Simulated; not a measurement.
C2H7GaO

Input

```
crystal:
  periodic: [false, false, false]
  atoms:
    - {symbol: Ga, position_ang: [0.630213, 2.250645, 0.225470]}
    - {symbol: O, position_ang: [0.321175, 0.162537, 0.598894]}
    - {symbol: C, position_ang: [-0.230508, -0.546355, -0.218233]}
    - {symbol: C, position_ang: [-0.465962, -1.990480, -0.006274]}
    - {symbol: H, position_ang: [-0.057969, 2.194404, -1.206234]}
    - {symbol: H, position_ang: [-0.208821, 2.825023, 1.427016]}
    - {symbol: H, position_ang: [2.202810, 2.265068, 0.290002]}
    - {symbol: H, position_ang: [-0.575742, -0.100069, -1.166804]}
    - {symbol: H, position_ang: [0.010602, -2.550690, -0.817332]}
    - {symbol: H, position_ang: [-0.086360, -2.319063, 0.959202]}
    - {symbol: H, position_ang: [-1.539339, -2.191020, -0.085806]}
basis:
  gaussian: {orbitals: def2-TZVPP}
hamiltonian: {xc: pbe0, dispersion: d4}
output: {orbitals: {seedname: orbitals}}
```

Run with:

```sh
dft run in.yaml --threads 4 --pin off --events-out ev --progress --plain --max-ram 9574MiB
```

The product side of a reaction path; geometry: PBE0-D4/def2-TZVP.

Computed with an electronic-structure code, RKS PBE0-D4/def2-TZVPP.

**Predict the electron density and electron localisation function between the atoms.**

C–O (1.21 Å): the density is about 3.3 e/Å³ at the midpoint; the ELF peaks at about 0.85 between the atoms: a short, multiple covalent bond.
C–C (1.48 Å): the density is about 1.8 e/Å³ at the midpoint; the ELF peaks at about 1 between the atoms; a covalent bond.
Ga–O (2.14 Å): ρ at the midpoint is about 0.38 e/Å³; the ELF peaks at about 0.90 in the valence shell of O, 0.7 Å from its nucleus, and is about 0.20 at the midpoint.
C–H (1.09 Å): ρ is about 2 e/Å³ halfway; the ELF climbs to about 1 towards the hydrogen, as it does in any bond to H (a covalent bond by its length).

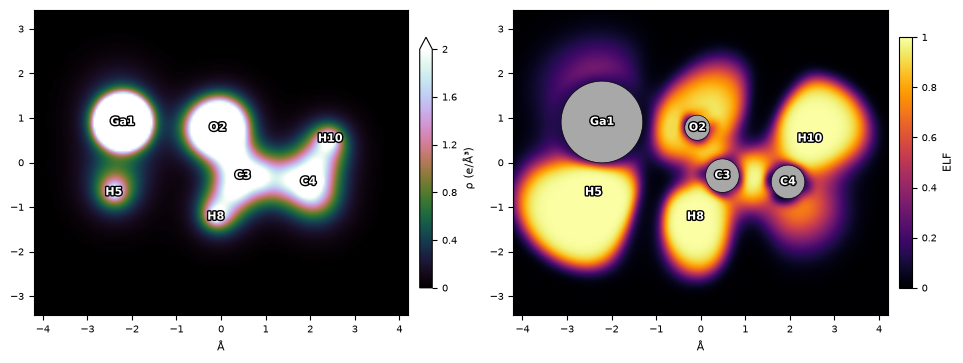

Computed electron density and electron localisation function on the plane of atoms O2, C3 and H8, in this order. Grey discs cover the atomic cores in the ELF map. 

Time and hardware: a run of the PBE0-D4/def2-TZVPP calculation behind this (11 atoms in its input) needed 2.8 s (wall time) on 4 threads of Arm Neoverse V1. The host was shared with other jobs. The program was a development build.
